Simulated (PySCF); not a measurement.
# AgH6O4: ligand-field states

Wanted: ligand-field states for AgH6O4 (`[OH][Ag]([OH])(<-[OH2])<-[OH2]`).

Computed with PySCF 2.14.0 and routines of our own; the level stands in each step. Atoms count from 0.

### Step 1. The system as given

11 atoms, charge 0, states of the metal's open shell are computed; geometry from: GFN2-xTB, shaken.

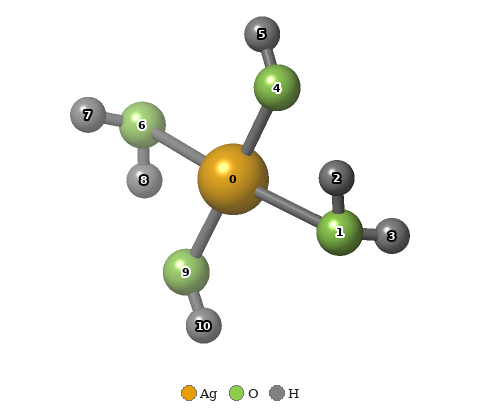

The starting geometry (silver amber, oxygen green, hydrogen grey); sticks join atoms by distance alone.

### Step 2. Relaxing the molecule at B3LYP-D3(BJ)/def2-SVP

The job: settings as JSON, then the geometry in Å.

```
{"job": {"xc": "B3LYP", "basis": "def2-SVP", "d3": "d3bj", "grid": 1, "maxiter": 40, "kind": "geom"}, "charge": 0, "metal": "Ag", "open_shell": "d9"}
Ag     0.004820     0.008250     0.092660
O      2.478000     0.102270    -0.010980
H      2.324720     1.073550     0.142110
H      2.874090     0.047770    -0.866080
O      0.511730     1.914250    -0.006630
H     -0.141230     2.589890    -0.125590
O     -2.490190    -0.154300    -0.213660
H     -2.984770    -0.022690     0.616280
H     -2.260280    -1.086820    -0.260590
O     -0.516850    -1.917740     0.241050
H      0.129500    -2.612510     0.288830
```

Command:

```sh
$ OMP_NUM_THREADS=1 python lf_run.py task.json out
```

This one command runs all jobs of the session in turn.

The program printed:

```text
step   0  E = -451.24193566  max force = 0.030342
step   1  E = -451.24547769  max force = 0.013230
step   2  E = -451.24793161  max force = 0.018309
step   3  E = -451.25034192  max force = 0.005613
step   4  E = -451.25065458  max force = 0.002179
step   5  E = -451.25090031  max force = 0.003706
step   6  E = -451.25120272  max force = 0.004155
step   7  E = -451.25168273  max force = 0.004038
step   8  E = -451.25236292  max force = 0.003319
step   9  E = -451.25330797  max force = 0.010452
step  10  E = -451.25400577  max force = 0.004850
step  11  E = -451.25435447  max force = 0.002623
step  12  E = -451.25449677  max force = 0.001017
step  13  E = -451.25456574  max force = 0.000811
step  14  E = -451.25460031  max force = 0.000857
step  15  E = -451.25460925  max force = 0.000810
step  16  E = -451.25461768  max force = 0.000560
step  17  E = -451.25462189  max force = 0.000579
step  18  E = -451.25462616  max force = 0.000650
step  19  E = -451.25462837  max force = 0.000225
optimisation converged
```

Run time: 3.2 min. Hardware: 1 thread of Arm Neoverse V1, shared host; peak memory 0.45 GiB.

Along the way:

| step | energy from step 0 (eV) | largest force component (eV/Å) |
| --- | --- | --- |
| 0 | 0.0000 | 1.5602 |
| 1 | -0.0964 | 0.6803 |
| 2 | -0.1632 | 0.9415 |
| 3 | -0.2287 | 0.2886 |
| 4 | -0.2373 | 0.1120 |
| 5 | -0.2439 | 0.1906 |
| 6 | -0.2522 | 0.2137 |
| 7 | -0.2652 | 0.2076 |
| 8 | -0.2837 | 0.1707 |
| 9 | -0.3095 | 0.5375 |
| 10 | -0.3284 | 0.2494 |
| 11 | -0.3379 | 0.1349 |
| 12 | -0.3418 | 0.0523 |
| 13 | -0.3437 | 0.0417 |
| 14 | -0.3446 | 0.0441 |
| 15 | -0.3449 | 0.0417 |
| 16 | -0.3451 | 0.0288 |
| 17 | -0.3452 | 0.0298 |
| 18 | -0.3453 | 0.0334 |
| 19 | -0.3454 | 0.0116 |

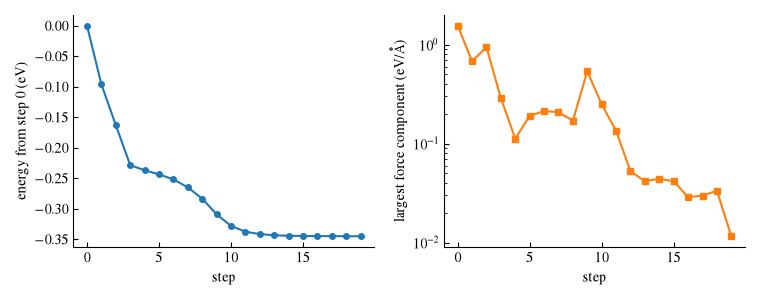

Energy and largest force along the relaxation.

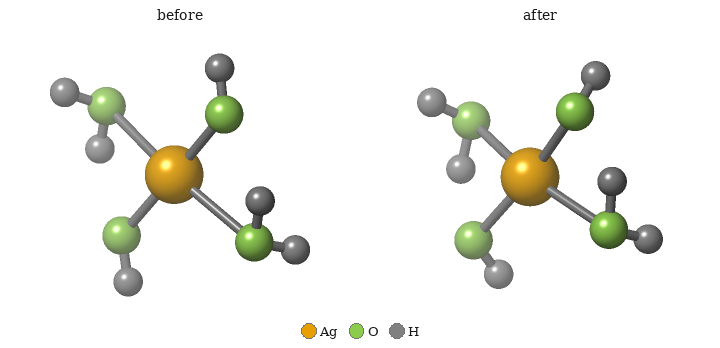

The geometry before (left) and after (right).

Distances of close pairs at the start and the end, largest changes first:

| bond | before (Å) | after (Å) | change (Å) |
| --- | --- | --- | --- |
| Ag0–O6 | 2.519 | 2.331 | -0.188 |
| Ag0–O1 | 2.477 | 2.339 | -0.138 |
| Ag0–O4 | 1.975 | 2.058 | +0.083 |
| Ag0–O9 | 2.001 | 2.061 | +0.060 |
| O6–H8 | 0.962 | 1.015 | +0.054 |
| O1–H3 | 0.944 | 0.968 | +0.024 |
| O4–H5 | 0.947 | 0.968 | +0.021 |
| O9–H10 | 0.950 | 0.967 | +0.017 |

The final coordinates are the input of the step that follows.

| at the end point | value |
| --- | --- |
| point group (found at 0.08 Å tolerance) | C1 |
| rotational constants (GHz, main isotopes) | 4.554, 2.074, 1.465 |
| dipole moment (D) | 2.52 |
| ⟨S²⟩ | 0.753 |

### Step 3. Ligand-field states: state-averaged CASSCF

The job: settings as JSON, then the geometry in Å.

```
{"job": {"kind": "lf", "basis": {"metal": "x2c-TZVPall", "ligand": "x2c-SVPall"}, "nevpt": true, "tol": 5}, "charge": 0, "metal": "Ag", "open_shell": "d9"}
Ag     0.000000     0.000000     0.000000
O      2.275601     0.473552    -0.258702
H      1.822738     1.374740    -0.178506
H      2.542537     0.400307    -1.186701
O      0.358359     2.021468     0.137953
H     -0.146828     2.525047    -0.516457
O     -2.280144    -0.409493    -0.257841
H     -2.720278    -0.250717     0.590747
H     -1.845726    -1.322520    -0.167205
O     -0.420359    -2.012508     0.138151
H      0.045677    -2.554283    -0.513902
```

Level: state-averaged CASSCF of the metal d shell, SC-NEVPT2 on the averaged canonical orbitals, state-interaction spin-orbit coupling.

The program printed:

```text
basis functions 149, electrons 85, active (9e, 5o)
stage 1: DIIS on the effective Fock matrix, level shift 0.30
cycle   1  E = -5615.3939650933  dE = -5.615e+03  max|g| = 2.953e-01
cycle   2  E = -5615.5484889087  dE = -1.545e-01  max|g| = 1.481e-01
cycle   3  E = -5615.6226468333  dE = -7.416e-02  max|g| = 1.217e-01
cycle   4  E = -5615.6549404155  dE = -3.229e-02  max|g| = 5.254e-02
cycle   5  E = -5615.6701705310  dE = -1.523e-02  max|g| = 3.253e-02
cycle   6  E = -5615.6748708031  dE = -4.700e-03  max|g| = 1.201e-02
cycle   7  E = -5615.6765567751  dE = -1.686e-03  max|g| = 4.527e-03
cycle   8  E = -5615.6765132226  dE =  4.355e-05  max|g| = 4.739e-03
cycle   9  E = -5615.6766679296  dE = -1.547e-04  max|g| = 2.433e-03
cycle  10  E = -5615.6767378946  dE = -6.996e-05  max|g| = 3.515e-03
cycle  11  E = -5615.6767180985  dE =  1.980e-05  max|g| = 3.181e-03
cycle  12  E = -5615.6766488157  dE =  6.928e-05  max|g| = 3.375e-03
cycle  13  E = -5615.6764369498  dE =  2.119e-04  max|g| = 5.220e-03
cycle  14  E = -5615.6745679869  dE =  1.869e-03  max|g| = 1.237e-02
cycle  15  E = -5615.6651580976  dE =  9.410e-03  max|g| = 2.967e-02
cycle  16  E = -5615.6467262632  dE =  1.843e-02  max|g| = 6.270e-02
stage 2: quasi-Newton rotations from the point of smallest gradient
cycle  18  E = -5615.6768015441  dE = -1.336e-04  max|g| = 1.597e-03
cycle  19  E = -5615.6768826437  dE = -8.110e-05  max|g| = 2.608e-03
cycle  20  E = -5615.6768921000  dE = -9.456e-06  max|g| = 8.760e-04
cycle  21  E = -5615.6768947289  dE = -2.629e-06  max|g| = 4.392e-04
cycle  22  E = -5615.6768953487  dE = -6.198e-07  max|g| = 6.193e-05
cycle  23  E = -5615.6768954037  dE = -5.498e-08  max|g| = 3.728e-05
cycle  24  E = -5615.6768954243  dE = -2.063e-08  max|g| = 2.058e-05
cycle  25  E = -5615.6768954281  dE = -3.719e-09  max|g| = 8.844e-06
converged average energy = -5615.6768954281

 mult deg   label        CASSCF/cm-1   NEVPT2/cm-1
   2   1   2D                  0.0           0.0
   2   1   2D              13323.4       18224.0
   2   1   2D              15179.2       19303.3
   2   1   2D              18020.7       24169.1
   2   1   2D              18976.9       25680.5

spin-orbit levels / cm-1
      0.00  x2  2D 0.99
  17696.34  x2  2D 0.66 2D 0.31
  19986.91  x2  2D 0.64 2D 0.31
  23450.61  x2  2D 0.66 2D 0.31
  27205.22  x2  2D 0.67 2D 0.29
```

It took 11 s on 1 thread of Arm Neoverse V1, shared host; peak memory 0.47 GiB.

Warnings kept with the result: strongly covalent, metal-shell active space is small for this complex.

From this job:

| quantity | value |
| --- | --- |
| spin-orbit constant ζ | 1653 cm⁻¹ |

Powder susceptibility:

| T (K) | χT (cm³ K/mol) | μ(eff) |
| --- | --- | --- |
| 2 | 0.469 | 1.94 |
| 5 | 0.469 | 1.94 |
| 10 | 0.469 | 1.94 |
| 20 | 0.469 | 1.94 |
| 30 | 0.470 | 1.94 |
| 50 | 0.470 | 1.94 |
| 75 | 0.471 | 1.94 |
| 100 | 0.472 | 1.94 |
| 150 | 0.474 | 1.95 |
| 200 | 0.475 | 1.95 |
| 250 | 0.477 | 1.95 |
| 300 | 0.478 | 1.96 |

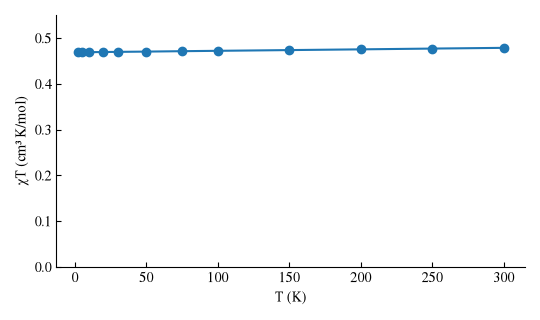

χT against temperature.

### Step 4. Ligand-field states: state-averaged CASSCF (freeze False)

The job, as its differences from that of step 3:

```diff
@@ -1,2 +1,2 @@
-{"job": {"kind": "lf", "basis": {"metal": "x2c-TZVPall", "ligand": "x2c-SVPall"}, "nevpt": true, "tol": 5}, "charge": 0, "metal": "Ag", "open_shell": "d9"}
+{"job": {"kind": "lf", "basis": {"metal": "x2c-TZVPall", "ligand": "x2c-SVPall"}, "nevpt": true, "tol": 5, "freeze": false}, "charge": 0, "metal": "Ag", "open_shell": "d9"}
 Ag     0.000000     0.000000     0.000000
```

Level: state-averaged CASSCF of the metal d shell, SC-NEVPT2 on the averaged canonical orbitals, state-interaction spin-orbit coupling.

The program printed:

```text
basis functions 149, electrons 85, active (9e, 5o)
stage 1: DIIS on the effective Fock matrix, level shift 0.30
cycle   1  E = -5615.3939650933  dE = -5.615e+03  max|g| = 2.953e-01
cycle   2  E = -5615.5484889087  dE = -1.545e-01  max|g| = 1.481e-01
cycle   3  E = -5615.6226468333  dE = -7.416e-02  max|g| = 1.217e-01
cycle   4  E = -5615.6549404155  dE = -3.229e-02  max|g| = 5.254e-02
cycle   5  E = -5615.6701705310  dE = -1.523e-02  max|g| = 3.253e-02
cycle   6  E = -5615.6748708031  dE = -4.700e-03  max|g| = 1.201e-02
cycle   7  E = -5615.6765567751  dE = -1.686e-03  max|g| = 4.527e-03
cycle   8  E = -5615.6765132226  dE =  4.355e-05  max|g| = 4.739e-03
cycle   9  E = -5615.6766679296  dE = -1.547e-04  max|g| = 2.433e-03
cycle  10  E = -5615.6767378946  dE = -6.996e-05  max|g| = 3.515e-03
cycle  11  E = -5615.6767180985  dE =  1.980e-05  max|g| = 3.181e-03
cycle  12  E = -5615.6766488157  dE =  6.928e-05  max|g| = 3.375e-03
cycle  13  E = -5615.6764369498  dE =  2.119e-04  max|g| = 5.220e-03
cycle  14  E = -5615.6745679869  dE =  1.869e-03  max|g| = 1.237e-02
cycle  15  E = -5615.6651580976  dE =  9.410e-03  max|g| = 2.967e-02
cycle  16  E = -5615.6467262632  dE =  1.843e-02  max|g| = 6.270e-02
stage 2: quasi-Newton rotations from the point of smallest gradient
cycle  18  E = -5615.6768015441  dE = -1.336e-04  max|g| = 1.597e-03
cycle  19  E = -5615.6768826437  dE = -8.110e-05  max|g| = 2.608e-03
cycle  20  E = -5615.6768921000  dE = -9.456e-06  max|g| = 8.760e-04
cycle  21  E = -5615.6768947289  dE = -2.629e-06  max|g| = 4.392e-04
cycle  22  E = -5615.6768953487  dE = -6.198e-07  max|g| = 6.193e-05
cycle  23  E = -5615.6768954037  dE = -5.498e-08  max|g| = 3.728e-05
cycle  24  E = -5615.6768954243  dE = -2.063e-08  max|g| = 2.058e-05
cycle  25  E = -5615.6768954281  dE = -3.719e-09  max|g| = 8.844e-06
converged average energy = -5615.6768954281

 mult deg   label        CASSCF/cm-1   NEVPT2/cm-1
   2   1   2D                  0.0           0.0
   2   1   2D              13323.4       18189.3
   2   1   2D              15179.2       19268.3
   2   1   2D              18020.7       24136.4
   2   1   2D              18976.9       25638.3

spin-orbit levels / cm-1
      0.00  x2  2D 0.99
  17661.85  x2  2D 0.66 2D 0.31
  19952.58  x2  2D 0.64 2D 0.31
  23415.27  x2  2D 0.66 2D 0.31
  27166.38  x2  2D 0.67 2D 0.29
```

It took 10 s on 1 thread of Arm Neoverse V1, shared host; peak memory 0.47 GiB.

Warnings kept with the result: strongly covalent, metal-shell active space is small for this complex.

Key values:

| quantity | value |
| --- | --- |
| spin-orbit constant ζ | 1653 cm⁻¹ |

Powder susceptibility:

| T (K) | χT (cm³ K/mol) | μ(eff) |
| --- | --- | --- |
| 2 | 0.469 | 1.94 |
| 20 | 0.469 | 1.94 |
| 100 | 0.472 | 1.94 |
| 300 | 0.479 | 1.96 |

### Step 5. Ligand-field states: state-averaged CASSCF (basis ANO-RCC-MB)

The job, as its differences from that of step 4:

```diff
@@ -1,2 +1,2 @@
-{"job": {"kind": "lf", "basis": {"metal": "x2c-TZVPall", "ligand": "x2c-SVPall"}, "nevpt": true, "tol": 5, "freeze": false}, "charge": 0, "metal": "Ag", "open_shell": "d9"}
+{"job": {"kind": "lf", "basis": "ANO-RCC-MB", "nevpt": true, "tol": 5}, "charge": 0, "metal": "Ag", "open_shell": "d9"}
 Ag     0.000000     0.000000     0.000000
```

Method: state-averaged CASSCF of the metal d shell, SC-NEVPT2 on the averaged canonical orbitals, state-interaction spin-orbit coupling.

The program printed:

```text
basis functions 53, electrons 85, active (9e, 5o)
stage 1: DIIS on the effective Fock matrix, level shift 0.30
cycle   1  E = -5615.2562041674  dE = -5.615e+03  max|g| = 3.789e-01
cycle   2  E = -5615.3196421046  dE = -6.344e-02  max|g| = 1.241e-01
cycle   3  E = -5615.3766235142  dE = -5.698e-02  max|g| = 4.838e-02
cycle   4  E = -5615.4035360219  dE = -2.691e-02  max|g| = 2.620e-02
cycle   5  E = -5615.4425878051  dE = -3.905e-02  max|g| = 2.494e-02
cycle   6  E = -5615.4585487405  dE = -1.596e-02  max|g| = 1.688e-02
cycle   7  E = -5615.4606375265  dE = -2.089e-03  max|g| = 1.041e-02
cycle   8  E = -5615.4630181304  dE = -2.381e-03  max|g| = 1.259e-02
cycle   9  E = -5615.4641984775  dE = -1.180e-03  max|g| = 2.465e-02
cycle  10  E = -5615.4645483566  dE = -3.499e-04  max|g| = 4.355e-02
cycle  11  E = -5615.4631507983  dE =  1.398e-03  max|g| = 5.304e-02
...
cycle  56  E = -5615.4730760478  dE = -5.601e-08  max|g| = 7.555e-05
cycle  57  E = -5615.4730761447  dE = -9.694e-08  max|g| = 3.368e-05
cycle  58  E = -5615.4730761972  dE = -5.247e-08  max|g| = 3.565e-05
cycle  59  E = -5615.4730762636  dE = -6.637e-08  max|g| = 5.375e-05
cycle  60  E = -5615.4730763251  dE = -6.149e-08  max|g| = 6.447e-05
cycle  61  E = -5615.4730763800  dE = -5.497e-08  max|g| = 3.843e-05
cycle  62  E = -5615.4730764104  dE = -3.036e-08  max|g| = 2.519e-05
cycle  63  E = -5615.4730764247  dE = -1.434e-08  max|g| = 1.739e-05
cycle  64  E = -5615.4730764323  dE = -7.557e-09  max|g| = 1.688e-05
cycle  65  E = -5615.4730764376  dE = -5.333e-09  max|g| = 1.010e-05
cycle  66  E = -5615.4730764414  dE = -3.749e-09  max|g| = 8.556e-06
converged average energy = -5615.4730764414

 mult deg   label        CASSCF/cm-1   NEVPT2/cm-1
   2   1   2D                  0.0           0.0
   2   1   2D              14637.0        8821.9
   2   1   2D              15383.8       10029.5
   2   1   2D              19752.9       14276.2
   2   1   2D              30789.0       31175.8

spin-orbit levels / cm-1
      0.00  x2  2D 1.00
   8824.36  x2  2D 0.96 2D 0.04
  10140.40  x2  2D 0.96 2D 0.04
  14318.82  x2  2D 1.00
  31232.58  x2  2D 1.00
```

Wall time 5.8 s (1 thread of Arm Neoverse V1, shared host); peak memory 0.4 GiB.

Warnings kept with the result: an active orbital is not mainly the metal shell.

An active orbital is only 0 % metal, under the run's own bar for a metal shell, so levels, ζ, ground spin and magnetism of this run may not be those of the metal's shell and are not read here.

### Step 6. The runs side by side

From the NEVPT2 states (cm⁻¹; the spread is that of the fitted one-electron ligand-field levels):

| step | setting | ground state | next state | orbital spread | ζ | μ(eff), 300 K |
| --- | --- | --- | --- | --- | --- | --- |
| 3 | as given | 2D | 2D at 18224 | 25680 | 1653 | 1.96 |
| 4 | freeze False | 2D | 2D at 18189 | 25638 | 1653 | 1.96 |

### Step 7. Results

| quantity | value |
| --- | --- |
| point group | C1 |
| rotational constants (main isotopes) | 4.55, 2.07, 1.46 GHz |
| spin-orbit constant ζ (step 3, state-averaged CASSCF) | 1653 cm⁻¹ |
| ground multiplicity, μ(eff) at 300 K (step 3, 4 donors at 2.06 to 2.34 Å) | 2, 1.96 μB |
| ground multiplicity, μ(eff) at 300 K (step 4, 4 donors at 2.06 to 2.34 Å) | 2, 1.96 μB |

**Reading.** The optimisation took 19 steps and gained 0.345 eV; among the close pairs (by a distance rule), Ag0–O6 changed most, from 2.519 to 2.331 Å. No frequency check was run at this level, so the end point may be a saddle. In step 3, χT goes from 0.47 at 2 K to 0.48 cm³ K/mol at 300 K: nearly flat, so one level governs the whole range. Step 5 is set aside: its active space failed the test for the metal's shell. The bonding is strongly covalent, and an active space of the metal's shell alone is small for it, so these values are rough.
